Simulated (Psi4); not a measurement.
**B3LYP/6-31G(d) (spherical functions) run of AlH3 (SMILES [AlH3])**

Aim: the vertical electron affinity of AlH3 at B3LYP/6-31G* (spherical functions), from 2 runs. 

Program for the calculation: Psi4 1.11.

## Step 1: The structure to begin with

AlH3: 4 atoms, total charge 0, spin state singlet. SMILES: `[AlH3]`. The shape is that of a PBE0-D4/def2-TZVP optimisation.

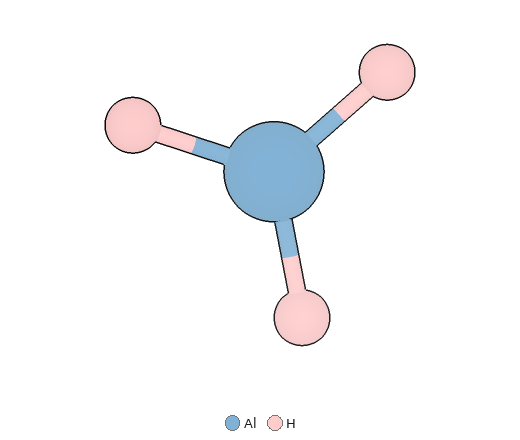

The structure, seen from a chosen angle (aluminium light blue, hydrogen pink).

## Step 2: Energy and gradient at B3LYP/6-31G(d) (spherical functions)

Input file job.json:

```json
{
 "schema_name": "qcschema_input",
 "schema_version": 1,
 "molecule": {
  "schema_name": "qcschema_molecule",
  "schema_version": 2,
  "symbols": ["Al", "H", "H", "H"],
  "geometry": [0.02588925, -0.02796795, -0.0096376, 1.19657458, 1.26781726, 2.42565245, -2.53374479, -1.57225214, 0.19861022, 1.41616076, 0.21864131, -2.65298651],
  "molecular_charge": 0,
  "molecular_multiplicity": 1,
  "fix_symmetry": "c1"
 },
 "driver": "gradient",
 "model": {
  "method": "b3lyp",
  "basis": "6-31G*"
 },
 "keywords": {
  "reference": "rks",
  "puream": true,
  "e_convergence": 1e-09,
  "d_convergence": 1e-08,
  "scf_type": "pk",
  "dft_radial_points": 99,
  "dft_spherical_points": 590,
  "scf_properties": ["MULLIKEN_CHARGES", "DIPOLE", "WIBERG_LOWDIN_INDICES"]
 }
}
```

Started as:

```bash
$ psi4 --qcschema job.json -n 1 --memory 2200MB
```

stdout:

```text
[...]
  Running in c1 symmetry.
[...]
  Nuclear repulsion =   13.592190812029287
[...]
  Multiplicity = 1
[...]
  Nalpha       = 8
  Nbeta        = 8
[...]
    Number of basis functions: 24
[...]
   @RKS iter   1:  -244.18402735451886   -4.32939e-01   5.73815e-03 ADIIS/DIIS
[...]
   @RKS iter   7:  -244.20319573978398   -1.42109e-13   1.34325e-09 DIIS
[...]
    Orbital Energies [Eh]
    ---------------------
    Doubly Occupied:
       1A    -56.040186     2A     -4.139654     3A     -2.697522
       4A     -2.688751     5A     -2.688751     6A     -0.423267
       7A     -0.307196     8A     -0.307185
[...]
  @RKS Final Energy:  -244.20319573978398
   => Energetics <=
    Nuclear Repulsion Energy =             13.5921908120292869
    One-Electron Energy =                -365.6364654183833522
    Two-Electron Energy =                 123.7679978323919698
    DFT Exchange-Correlation Energy =     -15.9269189658218977
    Empirical Dispersion Energy =           0.0000000000000000
    VV10 Nonlocal Energy =                  0.0000000000000000
    Total Energy =                       -244.2031957397839790
[...]
 Multipole Moments:
 ------------------------------------------------------------------------------------
     Multipole            Electronic (a.u.)      Nuclear  (a.u.)        Total (a.u.)
 ------------------------------------------------------------------------------------
 L = 1.  Multiply by 2.5417464519 to convert [e a0] to [Debye]
 Dipole X            :         -0.0010426            0.0006119           -0.0004307
 Dipole Y            :          0.0014709           -0.0008742            0.0005968
 Dipole Z            :         -0.0001291            0.0000874           -0.0000417
 Magnitude           :                                                    0.0007371
[...]
  Mulliken Charges: (a.u.)
   Center  Symbol    Alpha    Beta     Spin     Total
       1    AL     6.33930  6.33930  0.00000  0.32141
       2     H     0.55357  0.55357  0.00000 -0.10713
       3     H     0.55356  0.55356  0.00000 -0.10713
       4     H     0.55358  0.55358  0.00000 -0.10715
   Total alpha =  8.00000, Total beta =  8.00000, Total charge = -0.00000
  Wiberg Bond Indices using Orthogonal Lowdin Orbitals:
[...]
  -Total Gradient:
     Atom            X                  Y                   Z
    ------   -----------------  -----------------  -----------------
       1       -0.000034463197     0.000027705123     0.000010862851
       2       -0.000378087320    -0.000437712274    -0.000801031040
       3        0.000856951859     0.000501494762    -0.000068376348
       4       -0.000444361827    -0.000091479332     0.000858466288
[...]
```

The result, in JSON:

```text
{
 "driver": "gradient",
 "model": {
  "method": "b3lyp",
  "basis": "6-31G*"
 },
 "success": true,
 "return_result": [-3.4463197309158485e-05, 2.7705123259453608e-05, 1.0862850663723939e-05, -0.0003780873200586385, -0.0004377122741146683, -0.0008010310403065296, 0.0008569518593978948, 0.0005014947621594587, -6.837634752717738e-05, -0.0004443618265167343, -9.147933232602976e-05, 0.0008584662882914207],
 "properties": {
  "calcinfo_nbasis": 24,
  "calcinfo_nmo": 24,
  "calcinfo_nalpha": 8,
  "calcinfo_nbeta": 8,
  "calcinfo_natom": 4,
  "nuclear_repulsion_energy": 13.592190812029287,
  "return_energy": -244.20319573978398,
  "return_gradient": [-3.4463197309158485e-05, 2.7705123259453608e-05, 1.0862850663723939e-05, -0.0003780873200586385, -0.0004377122741146683, -0.0008010310403065296, 0.0008569518593978948, 0.0005014947621594587, -6.837634752717738e-05, -0.0004443618265167343, -9.147933232602976e-05, 0.0008584662882914207],
  "scf_one_electron_energy": -365.63646541838335,
  "scf_two_electron_energy": 123.76799783239197,
  "scf_xc_energy": -15.926918965821898,
  "scf_dipole_moment": [-0.000430690098829567, 0.0005967825236447843, -4.167188587257675e-05],
  "scf_total_energy": -244.20319573978398,
  "scf_total_gradient": [-3.4463197309158485e-05, 2.7705123259453608e-05, 1.0862850663723939e-05, -0.0003780873200586385, -0.0004377122741146683, -0.0008010310403065296, 0.0008569518593978948, 0.0005014947621594587, -6.837634752717738e-05, -0.0004443618265167343, -9.147933232602976e-05, 0.0008584662882914207],
  "scf_iterations": 7
 }
}
```

It took 7.2 s on 1 thread of Intel Xeon Platinum 8259CL at 2.50GHz (Skylake/Cascade Lake), shared host; peak memory 0.37 GiB.

## Step 3: The doublet anion: the energy at UB3LYP/6-31G(d) (spherical functions)

Input file job.inp:

```
memory 2200 mb

molecule molecule1 {
  -1 2
  Al     0.013700    -0.014800    -0.005100
  H      0.633200     0.670900     1.283600
  H     -1.340800    -0.832000     0.105100
  H      0.749400     0.115700    -1.403900
  symmetry c1
}

set basis 6-31G*
set reference uks
set puream true
set e_convergence 1e-09
set d_convergence 1e-08
set scf_type pk
set dft_radial_points 99
set dft_spherical_points 590
set maxiter 100

e, wfn = energy("b3lyp", return_wfn=True)
oeprop(wfn, "WIBERG_LOWDIN_INDICES", "DIPOLE", "QUADRUPOLE")
print_variables()
```

Started as:

```bash
$ psi4 job.inp job.out -n 1
```

job.out:

```text
[...]
  Running in c1 symmetry.
[...]
  Nuclear repulsion =   13.592190814956911
[...]
  Multiplicity = 2
[...]
  Nalpha       = 9
  Nbeta        = 8
[...]
    Number of basis functions: 24
[...]
   @UKS iter   1:  -244.13185340688685   -3.80766e-01   9.24316e-03 ADIIS/DIIS
[...]
   @UKS iter   9:  -244.20218265411629   -1.33582e-12   7.09440e-09 DIIS
[...]
   @S^2 Observed:                7.528405933E-01
[...]
    Orbital Energies [Eh]
    ---------------------
    Alpha Occupied:
       1A    -55.785804     2A     -3.886668     3A     -2.442422
       4A     -2.437467     5A     -2.437466     6A     -0.202916
       7A     -0.089468     8A     -0.089459     9A      0.076344
    Alpha Virtual:
      10A      0.242537    11A      0.243477    12A      0.243482
      13A      0.307032    14A      0.378253    15A      0.411764
      16A      0.411776    17A      0.689943    18A      0.689947
      19A      0.789577    20A      0.801863    21A      0.801866
      22A      1.167284    23A      1.283500    24A      1.283524
[...]
  @UKS Final Energy:  -244.20218265411629
   => Energetics <=
    Nuclear Repulsion Energy =             13.5921908149569113
    One-Electron Energy =                -369.4750486279482402
    Two-Electron Energy =                 127.7493988392080126
    DFT Exchange-Correlation Energy =     -16.0687236803329441
    Empirical Dispersion Energy =           0.0000000000000000
    VV10 Nonlocal Energy =                  0.0000000000000000
    Total Energy =                       -244.2021826541162568
[...]
 Multipole Moments:
 ------------------------------------------------------------------------------------
     Multipole            Electronic (a.u.)      Nuclear  (a.u.)        Total (a.u.)
 ------------------------------------------------------------------------------------
 L = 1.  Multiply by 2.5417464519 to convert [e a0] to [Debye]
 Dipole X            :         -0.0004453            0.0006119            0.0001666
 Dipole Y            :          0.0004940           -0.0008742           -0.0003801
 Dipole Z            :          0.0001076            0.0000874            0.0001950
 Magnitude           :                                                    0.0004586
 L = 2.  Multiply by 1.3450342976 to convert [e a0^2] to [Debye ang]
 Quadrupole XX       :        -28.2567613            9.8550853          -18.4016760
 Quadrupole XY       :         -5.4761051            5.8126131            0.3365080
[...]
```

It took 10 s on 1 thread of Intel Xeon Platinum 8259CL at 2.50GHz (Skylake/Cascade Lake), shared host; peak memory 0.37 GiB.

## Step 4: What came out

At B3LYP/6-31G* (spherical functions):

| quantity | value |
| --- | --- |
| singlet AlH3: total energy | -244.20320 Eh |
| singlet AlH3: dipole moment | 0.00 D |
| singlet AlH3: HOMO energy | -8.36 eV |
| singlet AlH3: LUMO energy | -1.93 eV |
| singlet AlH3: HOMO–LUMO gap | 6.43 eV |
| singlet AlH3: largest force on an atom | 0.051 eV/Å |
| doublet anion: total energy | -244.20218 Eh |
| doublet anion: HOMO energy (highest over α and β) | 2.08 eV |
| doublet anion: LUMO energy (lowest over α and β) | 4.17 eV |
| doublet anion: ⟨S²⟩ | 0.753 |
| vertical electron affinity (to the doublet anion) | -0.028 eV |

The anion lies 0.03 eV (0.6 kcal/mol) above the neutral: the electron isn't bound at this level, and such a value depends on the basis. Without diffuse functions anions come out too high. The HOMO (doublet anion) lies at positive energy, 2.08 eV; only total energies tell whether the electron is bound.
